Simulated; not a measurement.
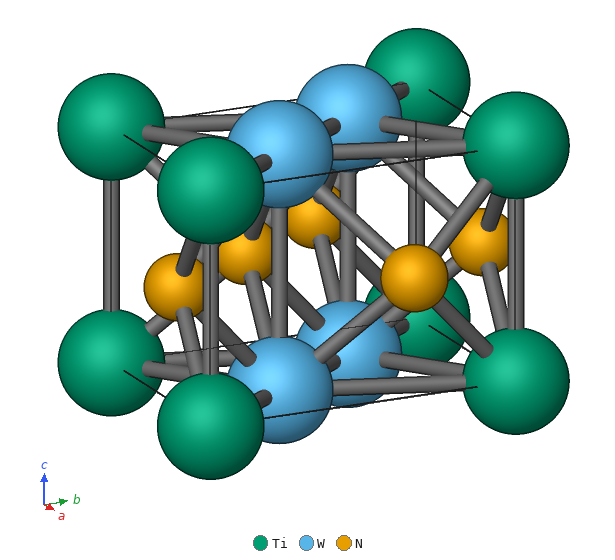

Structure drawing (ball-and-stick), viewed slightly off an axis. Atoms at the boundary of the conventional unit cell (the box) are drawn once for each face, edge or corner they touch.

TiW₂N₃, space group P-62m (No. 189), a = 4.974 Å, b = 4.974 Å, c = 2.814 Å, α = 90.00°, β = 90.00°, γ = 120.00°. The cell started as a structure type filled with these elements by a generator (whether the compound takes this form wasn't checked). Earlier steps of the study, as a rule a relaxation of our own, may have changed the cell and positions, so they can lie some per cent off the listed ones. A calculation with the program used it as input.

This one geometry was computed with an electronic-structure code (DFT, plane waves, PAW) at three levels of theory: LDA, PBE and PBE with spin-orbit coupling.

Q: Which level gives the highest pressure at this volume, and what does that say about its equilibrium volume?

A: Highest: PBE (0.0 GPa) and PBE with spin-orbit coupling (0.0 GPa), which points to the largest equilibrium volume. Lowest, with the smallest volume: LDA (-16.7 GPa). Levels within 0.5 GPa of each other can't be told apart.

Q: How does the band gap change with the level of theory?

A: All levels give a metal.

Q: Collect the results in a table.

A:
| level | cutoff (eV) | k-mesh of the run's cell | gap (eV) | pressure (GPa) |
| --- | --- | --- | --- | --- |
| LDA | 420 | 12×12×14 | metal | -16.7 |
| PBE | 420 | 12×12×14 | metal | 0.0 |
| PBE with spin-orbit coupling | 420 | 12×12×14 | metal | 0.0 |

Gaps are taken on the k-mesh, the band path or extra points of each run.

Wall-clock times with 6 atoms in the input: PBE single point, 24 s; LDA single point, 28 s; PBE single point with spin-orbit coupling, 44 s. They ran on 4 threads of Intel Xeon 6975P-C (Granite Rapids). Launch command: `dft run input.yaml --threads 4 --pin off --max-ram 8192MiB --backend cpu --events-out ev --progress --plain --runs-dir out`. The times give a sense of scale, and aren't a controlled comparison. The hosts were shared, and the program was a development build.
